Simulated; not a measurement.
## Electronic structure of YHgBr5 in real space

The calculation's input:

```
crystal:
  lattice:
    - [4.6168938469, 0.0, 0.0]
    - [0.0, 4.6168938469, 0.0]
    - [0.0, 0.0, 9.5552916094]
  atoms:
    - { symbol: "Y", position: [0.0, 0.0, 0.5] }
    - { symbol: Hg, position: [0.5, 0.5, 0.0] }
    - { symbol: Br, position: [0.0, 0.0, 0.0] }
    - { symbol: Br, position: [0.5, 0.0, 0.683279734] }
    - { symbol: Br, position: [0.0, 0.5, 0.683279734] }
    - { symbol: Br, position: [0.5, 0.0, 0.316720266] }
    - { symbol: Br, position: [0.0, 0.5, 0.316720266] }
kpoints:
  mp_grid: { grid: [6, 6, 4] }
  band_path:
    path:
      - [0.0, 0.0, 0.0]
      - [0.0, 0.5, 0.0]
      - [0.5, 0.5, 0.0]
      - [0.0, 0.0, 0.5]
      - [0.0, 0.5, 0.5]
      - [0.5, 0.5, 0.5]
    npoints: 1
hamiltonian:
  xc: r2scan
  dispersion: rvv10
scf:
  occupations: { method: fermi_dirac, width: 0.03 }
  n_extra_bands: 5
output:
  forces: true
  stress: true
  eigenvalues: true
  write_density: true
  write_potential: true
  elf: true
  volumetric_format: npy
```

Command:

```sh
dft run input.yaml --threads 4 --pin off --max-ram 4608MiB --backend cpu --events-out ev --progress --plain --runs-dir out
```

Below, planes, directions and counts refer to the conventional cell (a = 4.62 Å, b = 4.62 Å, c = 9.56 Å, α = 90.00°, β = 90.00°, γ = 90.00°).

Space group P4/mmm; a cell that goes back to a database of computed crystals (as listed there, or changed since), not necessarily the ambient phase; started from the SiSnPd5-123 prototype, which need not be the ambient phase.

Method: DFT, r2SCAN+rVV10, plane waves, PAW.

The density is the valence pseudo-density of a PAW calculation; it isn't the true density close to the nuclei.

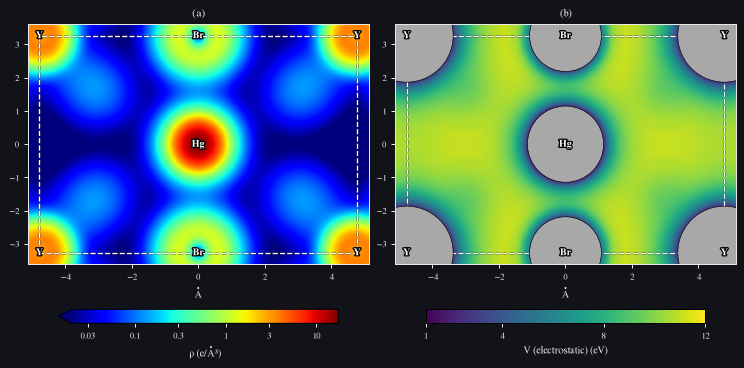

Figure 1. (a) valence electron density; (b) electrostatic potential (local pseudopotential plus Hartree) felt by an electron on the (110) plane of the conventional cell. Grey discs cover the atomic cores in the potential map.

What does the map show?

Answer.
- The section cuts through Y, Hg and Br sites.
- Hg–Br (3.26 Å): ρ is about 0.13 e/Å³ halfway.
- Between the atoms the lowest density in this plane is 0.007 e/Å³.
- Outside the cores the potential energy rises away from the atoms and is highest about 1.8 Å from the nearest atoms; its zero is arbitrary.

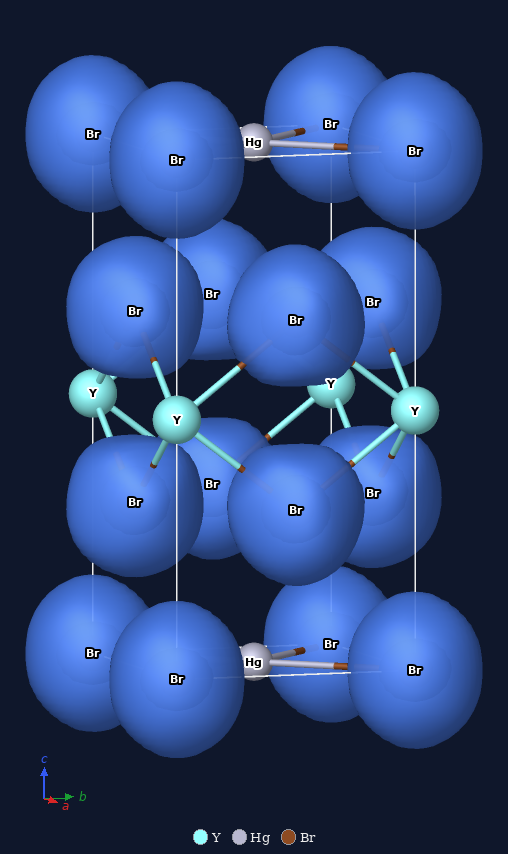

Figure 2. Isosurface of the ELF at 0.7 (blue), seen slightly off an axis. Only the valence region is drawn (cores and ρ < 0.01 e/Å³ removed). Sticks mark near contacts.

Describe the localisation domains.

Answer. The surface consists of five regions wrapped around Br (the valence shell of each), counted in one cell of 7 atoms. Regions shared between cells count once. Profiles from the grid: Y–Br (2.90 Å): the ELF is about 0.35 at the midpoint and 0.15 at its lowest between the atoms; a closed-shell, largely ionic contact. Hg–Br (3.26 Å): the ELF is about 0.15 at the midpoint.

The r2SCAN+rVV10 single point behind this (7 atoms in its input) took 16 s (wall time) on 4 threads of Arm Neoverse V1, with a peak memory of 1.2 GiB. The host was shared, so the time is rough. The program was a development build.
